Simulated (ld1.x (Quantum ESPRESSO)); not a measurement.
**Pseudopotential generation: Cm (part 2 of 2)**

Continued. System: curium (Cm, Z = 96), core [Xe] 4f14 5d10, reference valence 5f7 6s2 6p6 6d1 7s1 7p0 (an ion of charge +1), valence charge 18. Method: RRKJ potential, PBE, scalar-relativistic, made with ld1.x (Quantum ESPRESSO) 7.5.

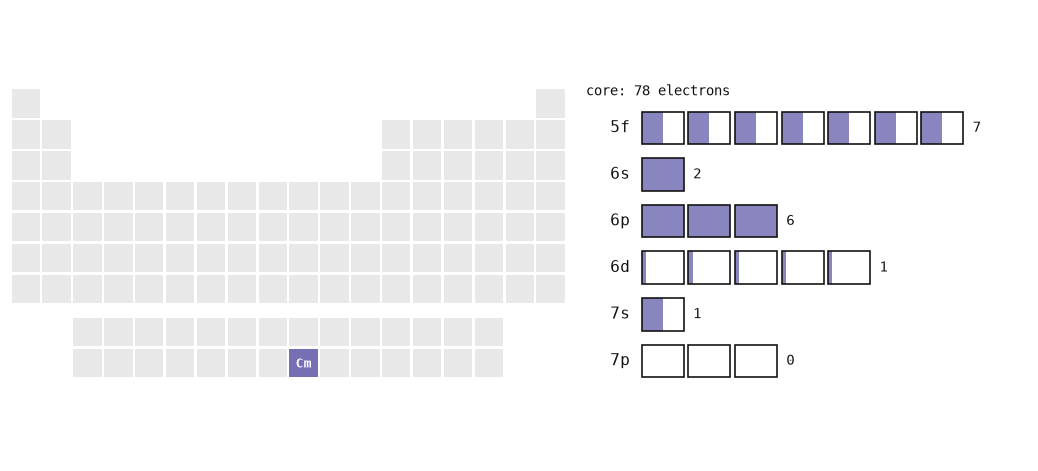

Left, the place of curium in the periodic table; right, the valence shells of the reference configuration: a box for each of the 2l + 1 orbitals, shaded by the share of the shell that is filled, with the electron count at the right.

### Output of the test run (extracts), continued
```
     ---------------------- Testing the pseudopotential ----------------------

     Cm
     scalar relativistic calculation

     atomic number is 96.00   valence charge is 18.00
     dft =PBE   lsd =0 sic =0 latt =0  beta=0.20 tr2=1.0E-14
     mesh =1295 r(mesh) = 100.54967 xmin = -7.00 dx = 0.01250

     n l     nl             e AE (Ry)        e PS (Ry)    De AE-PS (Ry)
     4 3     5F   1( 7.00)       -1.51824       -1.53524        0.01700  !
     1 0     6S   1( 2.00)       -5.14254       -5.15842        0.01587  !
     2 1     6P   1( 6.00)       -2.92535       -2.93850        0.01316  !
     3 2     6D   1( 1.00)       -1.06752       -1.07619        0.00866  !
     2 0     7S   1( 0.00)       -1.16813       -1.20536        0.03723  !
     3 1     7P   1( 0.00)       -0.77348       -0.77348        0.00000

     eps = 7.0E-15  iter = 25

     Etot =  -62449.849555 Ry,  -31224.924777 Ha, -849673.488621 eV
     Etotps =  -188.705436 Ry,     -94.352718 Ha,   -2567.468255 eV
     dEtot_ae =       0.943122 Ry
     dEtot_ps =       0.973711 Ry,   Delta E=      -0.030589 Ry

     Ekin =     116.643924 Ry,      58.321962 Ha,    1587.021437 eV
     Encl =    -363.769664 Ry,    -181.884832 Ha,   -4949.338419 eV
     Ehrt =     154.704641 Ry,      77.352320 Ha,    2104.863869 eV
     Ecxc =     -19.168392 Ry,      -9.584196 Ha,    -260.799263 eV
     Epseu=     -77.115945 Ry,     -38.557972 Ha,   -1049.215879 eV

     ---------------------- End of pseudopotential test ----------------------

     ---------------------- Testing the pseudopotential ----------------------

     Cm
     scalar relativistic calculation

     atomic number is 96.00   valence charge is 18.00
     dft =PBE   lsd =0 sic =0 latt =0  beta=0.20 tr2=1.0E-14
     mesh =1295 r(mesh) = 100.54967 xmin = -7.00 dx = 0.01250

     n l     nl             e AE (Ry)        e PS (Ry)    De AE-PS (Ry)
     4 3     5F   1( 7.00)       -2.25652       -2.27194        0.01542  !
     1 0     6S   1( 2.00)       -5.88739       -5.90207        0.01467  !
     2 1     6P   1( 6.00)       -3.64947       -3.66356        0.01408  !
     3 2     6D   1( 0.00)       -1.69873       -1.70867        0.00993  !
     2 0     7S   1( 0.00)       -1.71064       -1.75926        0.04862  !
     3 1     7P   1( 0.00)       -1.22140       -1.22140        0.00000

     eps = 2.3E-15  iter = 24

     Etot =  -62448.472429 Ry,  -31224.236214 Ha, -849654.751864 eV
     Etotps =  -187.318423 Ry,     -93.659212 Ha,   -2548.596986 eV
     dEtot_ae =       2.320248 Ry
     dEtot_ps =       2.360723 Ry,   Delta E=      -0.040476 Ry

     Ekin =     116.267970 Ry,      58.133985 Ha,    1581.906321 eV
     Encl =    -350.035324 Ry,    -175.017662 Ha,   -4762.473199 eV
     Ehrt =     143.218990 Ry,      71.609495 Ha,    1948.593631 eV
     Ecxc =     -18.578642 Ry,      -9.289321 Ha,    -252.775299 eV
     Epseu=     -78.191418 Ry,     -39.095709 Ha,   -1063.848440 eV

     ---------------------- End of pseudopotential test ----------------------

     ---------------------- Testing the pseudopotential ----------------------

     Cm
     scalar relativistic calculation

     atomic number is 96.00   valence charge is 18.00
     dft =PBE   lsd =0 sic =0 latt =0  beta=0.20 tr2=1.0E-14
     mesh =1295 r(mesh) = 100.54967 xmin = -7.00 dx = 0.01250

     n l     nl             e AE (Ry)        e PS (Ry)    De AE-PS (Ry)
     4 3     5F   1( 7.00)       -1.32803       -1.31221       -0.01582  !
     1 0     6S   1( 1.00)       -4.93322       -4.91625       -0.01697  !
     2 1     6P   1( 6.00)       -2.66203       -2.64503       -0.01700  !
     3 2     6D   1( 1.00)       -0.73092       -0.71849       -0.01243  !
     2 0     7S   1( 2.00)       -0.82151       -0.84668        0.02517  !
     3 1     7P   1( 0.00)       -0.45176       -0.45176        0.00000

     eps = 8.0E-15  iter = 21

     Etot =  -62446.808799 Ry,  -31223.404399 Ha, -849632.117027 eV
     Etotps =  -185.722958 Ry,     -92.861479 Ha,   -2526.889574 eV
     dEtot_ae =       3.983878 Ry
     dEtot_ps =       3.956189 Ry,   Delta E=       0.027689 Ry

     Ekin =     119.992095 Ry,      59.996048 Ha,    1632.575622 eV
     Encl =    -367.201803 Ry,    -183.600902 Ha,   -4996.035053 eV
     Ehrt =     159.043478 Ry,      79.521739 Ha,    2163.896750 eV
     Ecxc =     -18.948643 Ry,      -9.474322 Ha,    -257.809425 eV
     Epseu=     -78.608084 Ry,     -39.304042 Ha,   -1069.517468 eV

     ---------------------- End of pseudopotential test ----------------------

     ---------------------- Testing the pseudopotential ----------------------

     Cm
     scalar relativistic calculation

     atomic number is 96.00   valence charge is 18.00
     dft =PBE   lsd =0 sic =0 latt =0  beta=0.20 tr2=1.0E-14
     mesh =1295 r(mesh) = 100.54967 xmin = -7.00 dx = 0.01250

     n l     nl             e AE (Ry)        e PS (Ry)    De AE-PS (Ry)
     4 3     5F   1( 7.00)       -0.88214       -0.89871        0.01657  !
     1 0     6S   1( 2.00)       -4.49981       -4.51521        0.01540  !
     2 1     6P   1( 6.00)       -2.29442       -2.30572        0.01130  !
     3 2     6D   1( 2.00)       -0.51963       -0.52627        0.00665  !
     2 0     7S   1( 0.00)       -0.68539       -0.71328        0.02788  !
     3 1     7P   1( 0.00)       -0.37819       -0.37819        0.00000

     eps = 4.4E-15  iter = 26

     Etot =  -62450.634297 Ry,  -31225.317149 Ha, -849684.165587 eV
     Etotps =  -189.498183 Ry,     -94.749091 Ha,   -2578.254119 eV
     dEtot_ae =       0.158379 Ry
     dEtot_ps =       0.180964 Ry,   Delta E=      -0.022585 Ry

     Ekin =     116.854213 Ry,      58.427106 Ha,    1589.882561 eV
     Encl =    -375.537620 Ry,    -187.768810 Ha,   -5109.449619 eV
     Ehrt =     165.208216 Ry,      82.604108 Ha,    2247.772290 eV
     Ecxc =     -19.651006 Ry,      -9.825503 Ha,    -267.365563 eV
     Epseu=     -76.371985 Ry,     -38.185992 Ha,   -1039.093789 eV

     ---------------------- End of pseudopotential test ----------------------

     ---------------------- Testing the pseudopotential ----------------------

     Cm
     scalar relativistic calculation

     atomic number is 96.00   valence charge is 18.00
     dft =PBE   lsd =0 sic =0 latt =0  beta=0.20 tr2=1.0E-14
     mesh =1295 r(mesh) = 100.54967 xmin = -7.00 dx = 0.01250

     n l     nl             e AE (Ry)        e PS (Ry)    De AE-PS (Ry)
     4 3     5F   1( 7.00)       -0.47073       -0.46636       -0.00437
     1 0     6S   1( 2.00)       -4.08909       -4.08486       -0.00423
     2 1     6P   1( 6.00)       -1.87956       -1.87526       -0.00431
     3 2     6D   1( 1.50)       -0.13271       -0.12999       -0.00272
     2 0     7S   1( 1.50)       -0.32241       -0.33805        0.01565  !
     3 1     7P   1( 0.00)       -0.07908       -0.07908        0.00000

     eps = 8.0E-15  iter = 24

     Etot =  -62451.223931 Ry,  -31225.611966 Ha, -849692.187964 eV
     Etotps =  -190.119419 Ry,     -95.059710 Ha,   -2586.706477 eV
     dEtot_ae =      -0.431255 Ry
     dEtot_ps =      -0.440273 Ry,   Delta E=       0.009018 Ry

     Ekin =     116.456875 Ry,      58.228438 Ha,    1584.476506 eV
     Encl =    -383.039374 Ry,    -191.519687 Ha,   -5211.516180 eV
     Ehrt =     172.720260 Ry,      86.360130 Ha,    2349.978857 eV
     Ecxc =     -19.877081 Ry,      -9.938541 Ha,    -270.441470 eV
     Epseu=     -76.380099 Ry,     -38.190050 Ha,   -1039.204190 eV

     ---------------------- End of pseudopotential test ----------------------

     ---------------------- Testing the pseudopotential ----------------------

     Cm
     scalar relativistic calculation

     atomic number is 96.00   valence charge is 18.00
     dft =PBE   lsd =0 sic =0 latt =0  beta=0.20 tr2=1.0E-14
     mesh =1295 r(mesh) = 100.54967 xmin = -7.00 dx = 0.01250

     n l     nl             e AE (Ry)        e PS (Ry)    De AE-PS (Ry)
     4 3     5F   1( 7.00)       -1.25214       -1.23318       -0.01896  !
     1 0     6S   1( 2.00)       -4.87104       -4.85245       -0.01859  !
     2 1     6P   1( 5.00)       -2.61858       -2.60470       -0.01389  !
     3 2     6D   1( 1.00)       -0.71688       -0.70807       -0.00881  !
     2 0     7S   1( 2.00)       -0.81849       -0.84149        0.02301  !
     3 1     7P   1( 0.00)       -0.45154       -0.45154        0.00000

     eps = 8.2E-15  iter = 26

     Etot =  -62449.069238 Ry,  -31224.534619 Ha, -849662.871872 eV
     Etotps =  -187.982414 Ry,     -93.991207 Ha,   -2557.631043 eV
     dEtot_ae =       1.723438 Ry
     dEtot_ps =       1.696732 Ry,   Delta E=       0.026706 Ry

     Ekin =     117.838016 Ry,      58.919008 Ha,    1603.267889 eV
     Encl =    -368.223095 Ry,    -184.111548 Ha,   -5009.930435 eV
     Ehrt =     159.971183 Ry,      79.985591 Ha,    2176.518821 eV
     Ecxc =     -19.074465 Ry,      -9.537232 Ha,    -259.521311 eV
     Epseu=     -78.494054 Ry,     -39.247027 Ha,   -1067.966007 eV

     ---------------------- End of pseudopotential test ----------------------
```

### Summary

- outcome: generated; the pseudo-atom misses its reference levels by up to 0.32 eV (7s, which has no pseudo-wave of its own); ld1.x warns of wrong node counts
- reference test: the pseudo-atom misses its own reference levels by up to 0.32 eV
- cutoffs needed: 90 Ry and 120 Ry (the cutoffs, on a coarse ladder, from which the occupation-weighted sum of valence levels, in a spherical-Bessel basis at the reference potential, stays within 10 and 1 mRy of its value at 400 Ry); ghost states and empty shells don't enter this sum
- ghost test: no ghost state below the valence levels in the s, d, f, p channels (spherical-Bessel basis up to 400 Ry, 20 bohr box)
- largest excitation error: -551 meV (all-electron minus pseudo) for 5f7 6s2 6p6 6d0 7s0 7p0, out of 7 test configurations
- range over which the phases arctan(r u′/u) at the test radius agree within 0.05 rad (a looser test near the poles than one of phase shifts): s: up to about -1.1 Ry; p: up to about -0.1 Ry; d: up to about 1.6 Ry; f: up to about 0.7 Ry
- hardware: 1 CPU thread, shared host
- wall time: 2.8 s

### Notes

An excitation error of 551 meV in its own tests makes this a poorly transferable potential. ld1.x warns that it found 0 nodes in place of 1 for the p state with pseudo n = 3. It picks states by counting nodes, so it can end on another state than the one meant.
